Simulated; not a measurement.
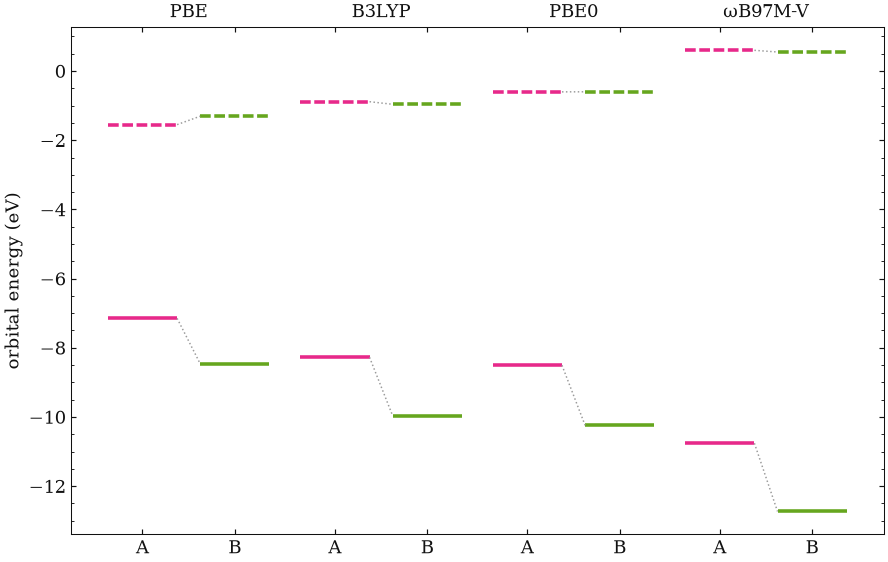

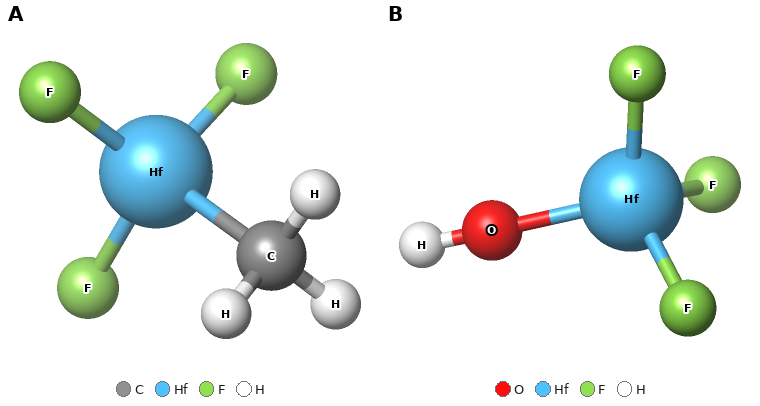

One change: A, CH₃F₃Hf (SMILES [CH3][Hf]([F])([F])[F]), becomes B, HfHOF₃ (SMILES [OH][Hf]([F])([F])[F]). CH₃ on Hf is replaced by OH. HOMO (solid) and LUMO (dashed) computed in def2-TZVPP at PBE0-D4/def2-TZVP geometries, both minima by their frequencies, gas phase. Empty levels above zero depend strongly on the basis.

Question: What does the change do to HOMO and LUMO?

Answer: PBE: the HOMO falls by 1.31 eV, the LUMO rises by 0.24 eV, and the separation goes from 5.60 to 7.16 eV. B3LYP: the HOMO falls by 1.69 eV, the LUMO falls by 0.07 eV, and the separation goes from 7.39 to 9.00 eV. PBE0: the HOMO falls by 1.74 eV, the LUMO hardly moves, and the separation goes from 7.90 to 9.64 eV. ωB97M-V: the HOMO falls by 1.97 eV, the LUMO falls by 0.05 eV, and the separation goes from 11.36 to 13.28 eV.

Question: Do the functionals agree on the effect?

Answer: Not on every direction; the HOMO shift lies between −1.97 and −1.31 eV and the LUMO shift between −0.07 and 0.24 eV, while the separations themselves differ by up to 6.1 eV between functionals.

Caveats: core potentials past krypton; spin-orbit coupling is left out, and with Hf it can shift these values.
